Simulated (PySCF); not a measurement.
# C5H5F: a tour of settings, part 2 of 2

PySCF 2.14.0. Atoms count from 0. Earlier steps stand in the parts before.

**4. Spin-spin couplings: PBE0/3-21G**

Job settings and geometry (Å):

```
{"job": {"kind": "j", "xc": "PBE0", "basis": "3-21G", "scf": {"damp": 0.2}}, "charge": 0, "multiplicity": 1}
C      2.564389    -0.254282     0.047515
C      1.338929     0.152324     0.065171
C      0.097128     0.559225     0.082283
C     -1.033602    -0.326422    -0.084404
C     -2.287605     0.106405    -0.064359
F     -3.326349    -0.732833    -0.222516
H      3.075968    -0.562222     0.946156
H      3.136405    -0.300727    -0.866110
H     -0.120313     1.610011     0.226510
H     -0.830239    -1.377182    -0.230195
H     -2.609286     1.128374     0.073985
```

Method: PBE0/3-21G indirect spin-spin coupling, non-relativistic, gas phase.

Standard output:

```text
damping 0.20 in the first 6 cycles
final grid: 94504 points
cycle   1  E = -291.3124787240  dE =  7.613e-01  |g| = 4.416e-01  |ddm| = 3.504e+00
cycle   2  E = -291.3228296207  dE = -1.035e-02  |g| = 3.949e-01  |ddm| = 7.880e-01
cycle   3  E = -291.3226791606  dE =  1.505e-04  |g| = 3.712e-01  |ddm| = 7.087e-01
cycle   4  E = -291.3177043662  dE =  4.975e-03  |g| = 3.902e-01  |ddm| = 7.168e-01
cycle   5  E = -291.3092115498  dE =  8.493e-03  |g| = 4.110e-01  |ddm| = 7.899e-01
cycle   6  E = -291.2213423280  dE =  8.787e-02  |g| = 7.062e-01  |ddm| = 1.141e+00
cycle   7  E = -291.0056879056  dE =  2.157e-01  |g| = 1.095e+00  |ddm| = 1.910e+00
cycle   8  E = -291.3511721730  dE = -3.455e-01  |g| = 1.087e-01  |ddm| = 1.277e+00
cycle   9  E = -291.3534108159  dE = -2.239e-03  |g| = 5.453e-02  |ddm| = 1.462e-01
cycle  10  E = -291.3541286415  dE = -7.178e-04  |g| = 4.736e-03  |ddm| = 5.375e-02
cycle  11  E = -291.3541344169  dE = -5.775e-06  |g| = 1.861e-03  |ddm| = 6.959e-03
cycle  12  E = -291.3541350818  dE = -6.648e-07  |g| = 6.998e-04  |ddm| = 2.341e-03
cycle  13  E = -291.3541352105  dE = -1.288e-07  |g| = 1.095e-04  |ddm| = 8.996e-04
cycle  14  E = -291.3541352130  dE = -2.482e-09  |g| = 8.290e-05  |ddm| = 2.096e-04
cycle  15  E = -291.3541352146  dE = -1.605e-09  |g| = 8.100e-06  |ddm| = 1.021e-04
cycle  16  E = -291.3541352147  dE = -1.808e-11  |g| = 1.960e-06  |ddm| = 1.250e-05
converged SCF energy = -291.3541352147

Indirect spin-spin couplings (Hz)
  i      j    bonds     total        FC       PSO       DSO        SD
  0 C    1 C    1     80.519    85.679    -5.311     0.150         -
  0 C    2 C    2     -2.715    -2.119    -0.451    -0.144         -
  0 C    3 C    3      7.595     7.611     0.037    -0.053         -
  0 C    4 C    4     -2.347    -2.379     0.088    -0.056         -
  0 C    5 F    5     -3.361    -3.586     0.247    -0.165     0.143
  0 C    6 H    1    125.152   123.755     0.737     0.660         -
  0 C    7 H    1    125.140   123.743     0.737     0.660         -
  0 C    8 H    3      9.961    10.264     0.139    -0.442         -
  0 C    9 H    4     -1.080    -1.034     0.031    -0.077         -
  0 C   10 H    5      1.097     1.242     0.076    -0.221         -
  1 C    2 C    1     83.642    88.666    -5.227     0.203         -
  1 C    3 C    2     -7.564    -7.779     0.226    -0.011         -
  1 C    4 C    3     10.819    10.423     0.461    -0.065         -
  1 C    5 F    4     18.346     8.010     2.054    -0.209     8.491
  1 C    6 H    2    -12.829   -11.166    -1.139    -0.524         -
  1 C    7 H    2    -12.831   -11.168    -1.139    -0.524         -
  1 C    8 H    2    -10.441    -8.977    -1.067    -0.397         -
  1 C    9 H    3      4.326     4.383    -0.132     0.076         -
  1 C   10 H    4     -2.693    -2.586     0.140    -0.247         -
  2 C    3 C    1     53.291    54.717    -1.669     0.243         -
  2 C    4 C    2     -0.403    -0.471     0.068     0.001         -
  2 C    5 F    3     -8.118    -2.978    -1.150    -0.291    -3.699
  2 C    6 H    3     12.350    12.665     0.099    -0.414         -
  2 C    7 H    3     12.352    12.667     0.099    -0.414         -
  2 C    8 H    1    119.880   118.123     0.767     0.990         -
  2 C    9 H    2     -3.835    -3.371    -0.222    -0.241         -
  2 C   10 H    3      4.635     4.658    -0.060     0.038         -
  3 C    4 C    1     70.539    76.241    -5.943     0.241         -
  3 C    5 F    2     24.791    32.274   -18.413    -0.195    11.124
  3 C    6 H    4     -7.938    -7.818     0.065    -0.184         -
  3 C    7 H    4     -7.938    -7.818     0.064    -0.184         -
  3 C    8 H    2     -6.047    -5.577    -0.236    -0.234         -
  3 C    9 H    1    117.887   116.294     0.548     1.045         -
  3 C   10 H    2      2.697     4.009    -0.844    -0.468         -
  4 C    5 F    1   -275.525  -259.271   -10.900     0.943    -6.297
  4 C    6 H    5      5.587     5.681     0.088    -0.182         -
  4 C    7 H    5      5.588     5.681     0.088    -0.182         -
  4 C    8 H    3      4.844     4.917    -0.187     0.114         -
  4 C    9 H    2     -9.593    -8.142    -1.111    -0.340         -
  4 C   10 H    1    139.493   138.443    -0.058     1.108         -
  5 F    6 H    6      7.507     8.219     0.302    -0.561    -0.453
  5 F    7 H    6      7.508     8.220     0.302    -0.560    -0.454
  5 F    8 H    4     -0.601     0.951    -0.308    -1.073    -0.171
  5 F    9 H    3     -2.001     2.363    -3.374    -0.142    -0.848
  5 F   10 H    2     49.229    49.506     2.966    -1.365    -1.878
  6 H    7 H    2    -18.629   -16.962     1.774    -3.440         -
  6 H    8 H    4     -9.015    -8.020     0.383    -1.378         -
  6 H    9 H    5      1.373     1.683     0.112    -0.422         -
  6 H   10 H    6     -3.095    -2.599     0.240    -0.737         -
  7 H    8 H    4     -9.015    -8.019     0.383    -1.378         -
  7 H    9 H    5      1.373     1.683     0.111    -0.421         -
  7 H   10 H    6     -3.096    -2.599     0.240    -0.737         -
  8 H    9 H    3      6.985     8.811     1.067    -2.894         -
  9 H   10 H    3      7.522    10.001     0.719    -3.198         -
```

Wall time 10 s (1 thread of Intel Xeon Platinum 8488C, shared host); peak memory 0.45 GiB.

This basis has no tight s functions, so the Fermi-contact terms are rough.

Beyond four bonds or across contacts, the largest of 1 Hz or more: F5–H7 7.5 Hz, F5–H6 7.5 Hz, C4–H7 5.6 Hz, C4–H6 5.6 Hz.

Couplings of 1 Hz or more over one to four bonds, nine at most for each number, with means over like pairs (isotopes 13C, 19F, 1H):

```tsv
pair	bonds	J (Hz)	Fermi contact (Hz)	dihedral (°)
C4–F5	1	-275.5	-259.3	–
C4–H10	1	139.5	138.4	–
C0–H6	1	125.1	123.7	–
C2–H8	1	119.9	118.1	–
C3–H9	1	117.9	116.3	–
C1–C2	1	83.6	88.7	–
C0–C1	1	80.5	85.7	–
C3–C4	1	70.5	76.2	–
C2–C3	1	53.3	54.7	–
F5–H10	2	49.2	49.5	–
C3–F5	2	24.8	32.3	–
H6–H7	2	-18.6	-17.0	–
C1–H6	2	-12.8	-11.2	–
C1–H8	2	-10.4	-9.0	–
C4–H9	2	-9.6	-8.1	–
C1–C3	2	-7.6	-7.8	–
C3–H8	2	-6.0	-5.6	–
C2–H9	2	-3.8	-3.4	–
C2–H6	3	12.4	12.7	–
C1–C4	3	10.8	10.4	-180
C0–H8	3	10.0	10.3	–
C2–F5	3	-8.1	-3.0	180
C0–C3	3	7.6	7.6	–
H9–H10	3	7.5	10.0	180
H8–H9	3	7.0	8.8	180
C4–H8	3	4.8	4.9	0
C2–H10	3	4.6	4.7	0
C1–F5	4	18.3	8.0	–
H6–H8	4	-9.0	-8.0	–
C3–H6	4	-7.9	-7.8	–
C1–H10	4	-2.7	-2.6	–
C0–C4	4	-2.3	-2.4	–
C0–H9	4	-1.1	-1.0	–
```

The spin-dipole term was solved for some atoms only; pairs without it lack that part.

Joined with the shifts from before (PBE0/pcSseg-1, scaled to CDCl3), the couplings predict the line list below for 400 MHz.

1H NMR δ 6.73 (ddt, J = 49.2, 7.5, 3.1 Hz, 1H), 5.87 (tdt, J = 7.3, 2.0, 1.4 Hz, 1H), 5.57 (td, J = 9.0, 7.0 Hz, 1H), 5.04 (m, 2H).

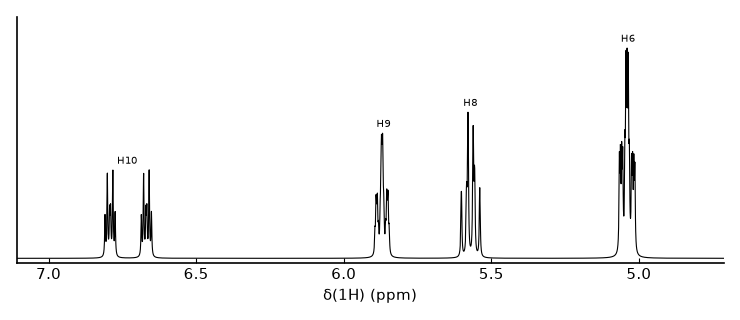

Simulated proton spectrum at 400 MHz, by exact diagonalisation of each spin system; lines 1.2 Hz wide, exchangeable protons uncoupled.

**5. Shielding tensors: X3LYP/pcJ-1**

Same as in step 4 but for these lines:

```diff
@@ -1,2 +1,2 @@
-{"job": {"kind": "j", "xc": "PBE0", "basis": "3-21G", "scf": {"damp": 0.2}}, "charge": 0, "multiplicity": 1}
+{"job": {"kind": "nmr", "xc": "X3LYP", "basis": "pcJ-1", "pop": false, "scf": {"aux": "def2-universal-jkfit"}}, "charge": 0, "multiplicity": 1}
 C      2.564389    -0.254282     0.047515
```

With the program's defaults for keys left out, this is: GIAO X3LYP/pcJ-1 NMR shielding, non-relativistic, gas phase.

Standard output:

```text
final grid: 94504 points
cycle   1  E = -293.1286020176  dE =  7.995e-01  |g| = 5.229e-01  |ddm| = 3.017e+00
cycle   2  E = -293.0885487548  dE =  4.005e-02  |g| = 7.083e-01  |ddm| = 8.864e-01
cycle   3  E = -293.1795213974  dE = -9.097e-02  |g| = 1.084e-01  |ddm| = 5.453e-01
cycle   4  E = -293.1818489368  dE = -2.328e-03  |g| = 5.098e-02  |ddm| = 1.177e-01
cycle   5  E = -293.1823933401  dE = -5.444e-04  |g| = 1.886e-02  |ddm| = 4.975e-02
cycle   6  E = -293.1824741751  dE = -8.084e-05  |g| = 2.845e-03  |ddm| = 1.650e-02
cycle   7  E = -293.1824758112  dE = -1.636e-06  |g| = 1.180e-03  |ddm| = 3.138e-03
cycle   8  E = -293.1824761639  dE = -3.527e-07  |g| = 2.621e-04  |ddm| = 1.060e-03
cycle   9  E = -293.1824761812  dE = -1.727e-08  |g| = 4.435e-05  |ddm| = 2.512e-04
cycle  10  E = -293.1824761815  dE = -2.910e-10  |g| = 2.659e-05  |ddm| = 4.996e-05
converged SCF energy = -293.1824761815

GIAO shielding tensors (ppm)
atom      isotropic    diamagn.    paramagn.     s11        s22        s33       span
  0 C      102.709     259.001    -156.292     13.265    127.900    166.964    153.699
  1 C      -47.467     256.298    -303.765    -69.669    -44.824    -27.909     41.760
  2 C       89.102     257.324    -168.223      8.916    100.489    157.899    148.983
  3 C       63.798     254.327    -190.529    -34.275     82.280    143.390    177.665
  4 C       20.769     252.183    -231.413    -71.223     64.816     68.715    139.938
  5 F      292.013     470.965    -178.951    201.366    287.587    387.087    185.721
  6 H       26.768      30.098      -3.331     24.914     25.380     30.008      5.094
  7 H       26.768      30.095      -3.327     24.914     25.382     30.008      5.094
  8 H       26.127      31.309      -5.182     23.851     26.155     28.375      4.524
  9 H       25.803      30.920      -5.117     24.261     24.328     28.819      4.558
 10 H       24.776      29.838      -5.063     22.524     23.766     28.038      5.514
```

Run time: 24 s. Hardware: 1 thread of Intel Xeon Platinum 8488C, shared host; peak memory 0.72 GiB.

Key values: δ C1 230.3, C4 162.1, C3 119.1, C2 93.8, H10 7.16, H9 6.14 ppm.

**6. Nuclear shieldings: PBE0/def2-TZVPP**

Same as in step 5 but for these lines:

```diff
@@ -1,2 +1,2 @@
-{"job": {"kind": "nmr", "xc": "X3LYP", "basis": "pcJ-1", "pop": false, "scf": {"aux": "def2-universal-jkfit"}}, "charge": 0, "multiplicity": 1}
+{"job": {"kind": "nmr", "xc": "PBE0", "basis": "def2-TZVPP", "pop": false}, "charge": 0, "multiplicity": 1}
 C      2.564389    -0.254282     0.047515
```

With the program's defaults for keys left out, this is: GIAO PBE0/def2-TZVPP NMR shielding, non-relativistic, gas phase.

Standard output:

```text
coarse grid: 9616 points
cycle   1  E = -293.0328725495  dE =  8.497e-01  |g| = 4.984e-01  |ddm| = 2.921e+00
cycle   2  E = -293.0011658968  dE =  3.171e-02  |g| = 6.573e-01  |ddm| = 1.391e+00
cycle   3  E = -293.0805982999  dE = -7.943e-02  |g| = 9.979e-02  |ddm| = 8.483e-01
cycle   4  E = -293.0826373263  dE = -2.039e-03  |g| = 4.219e-02  |ddm| = 1.053e-01
cycle   5  E = -293.0830063286  dE = -3.690e-04  |g| = 1.628e-02  |ddm| = 4.428e-02
cycle   6  E = -293.0830670265  dE = -6.070e-05  |g| = 2.652e-03  |ddm| = 1.527e-02
cycle   7  E = -293.0830685234  dE = -1.497e-06  |g| = 9.785e-04  |ddm| = 3.081e-03
final grid: 94504 points
cycle   8  E = -293.0755997585  dE = -6.675e-05  |g| = 6.559e-03  |ddm| = 1.365e-01
cycle   9  E = -293.0755941874  dE =  5.571e-06  |g| = 8.236e-03  |ddm| = 1.352e-02
cycle  10  E = -293.0756092530  dE = -1.507e-05  |g| = 1.890e-03  |ddm| = 7.506e-03
cycle  11  E = -293.0756099907  dE = -7.378e-07  |g| = 2.636e-04  |ddm| = 2.104e-03
cycle  12  E = -293.0756100007  dE = -9.950e-09  |g| = 1.738e-04  |ddm| = 2.825e-04
cycle  13  E = -293.0756100074  dE = -6.712e-09  |g| = 2.136e-05  |ddm| = 1.441e-04
cycle  14  E = -293.0756100075  dE = -7.100e-11  |g| = 1.438e-05  |ddm| = 3.325e-05
converged SCF energy = -293.0756100075

GIAO shielding tensors (ppm)
atom      isotropic    diamagn.    paramagn.     s11        s22        s33       span
  0 C      110.790     256.152    -145.362     22.882    135.491    173.997    151.116
  1 C      -34.161     264.159    -298.320    -59.607    -33.821     -9.055     50.552
  2 C       97.711     253.500    -155.789     18.221    109.740    165.172    146.950
  3 C       73.256     255.280    -182.024    -23.349     91.007    152.110    175.459
  4 C       30.466     250.448    -219.982    -58.394     72.645     77.147    135.542
  5 F      300.482     462.937    -162.455    206.676    297.827    396.941    190.264
  6 H       26.584      29.982      -3.398     24.933     25.169     29.651      4.718
  7 H       26.584      29.976      -3.392     24.933     25.170     29.650      4.718
  8 H       25.677      31.759      -6.082     23.550     25.213     28.269      4.718
  9 H       25.487      31.953      -6.466     23.325     24.536     28.600      5.274
 10 H       24.630      30.454      -5.824     22.523     23.104     28.262      5.739
```

Wall time 38 s (1 thread of Intel Xeon Platinum 8488C, shared host); peak memory 0.87 GiB.

In short: σ C1 -34.2, C4 30.5, C3 73.3, C2 97.7, H10 24.63, H9 25.49 ppm.

**7. Run by run: NMR shifts**

Isotropic shieldings (ppm) of some atoms, chosen among heavy atoms and hydrogens apart, with basis size and wall time:

```tsv
run	C1	C4	C3	C2	H9	H8	F5	functions	time
PBE0/pcSseg-1	-39.1	26.9	70.3	94.6	25.61	25.92	294.2	127	13 s
X3LYP/pcJ-1	-47.5	20.8	63.8	89.1	25.80	26.13	292.0	212	24 s
PBE0/def2-TZVPP	-34.2	30.5	73.3	97.7	25.49	25.68	300.5	256	38 s
```

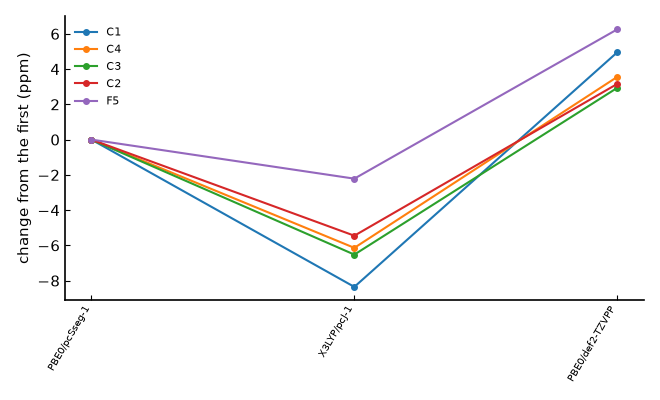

How five of the tabulated atoms move from run to run.

**8. What came out**

This closing draws on all 2 parts.

| quantity | value |
| --- | --- |
| 13C shifts against TMS (PBE0/pcSseg-1) | 226.0, 160.0, 116.6, 92.4, 80.9 ppm |
| 1H shifts against TMS (PBE0/pcSseg-1, means over atoms taken as alike) | 7.03, 6.11, 5.80, 5.23 ppm |
| 19F shifts against CFCl3 (PBE0/pcSseg-1) | -123.3 ppm |
| lowest singlet (PBE0/def2-SVPD) | 5.22 eV (237 nm), f = 0.000 |
| brightest single state of those computed | state 3, 5.89 eV, f = 0.796 |
| lowest triplet | 3.30 eV |
| largest coupling of the table (PBE0/3-21G) | 1J(C,F) C4–F5, -275.5 Hz |
| range of the shielding of C1 | -47.5 to -34.2 ppm |

Single values in the summary come from the first sound run of each kind (PBE0/pcSseg-1; PBE0/def2-SVPD; PBE0/3-21G), which need not be the best level. C1 (central carbon of an allene) lies farthest downfield among carbon, at 226.0 ppm; the central sp carbon of an allene is among the most deshielded carbons of hydrocarbons. At PBE0/pcSseg-1: The widest tensor belongs to F5: span 193 ppm, with a paramagnetic part of -175 ppm. The lowest singlet, at 5.22 eV, is HOMO→LUMO+1 0.94 and is dark; of the 6 states computed, the strongest absorption comes from state 3 at 5.89 eV. The lowest triplet lies 1.92 eV below the lowest singlet (triplets in Tamm-Dancoff, singlets in full TDDFT). The basis of PBE0/3-21G has no polarisation functions, so its couplings are far from converged. In the run at PBE0/3-21G, the largest coupling of the table is C4–F5, -275.5 Hz, of which the Fermi-contact term gives -259.3 Hz. Couplings across rotatable bonds belong to this one conformer; where others are populated, the observed values are averages. Across the 3 runs the shielding of C1 moves most, between -47.5 (X3LYP/pcJ-1) and -34.2 ppm (PBE0/def2-TZVPP). Couplings from bases without tight functions are rough.
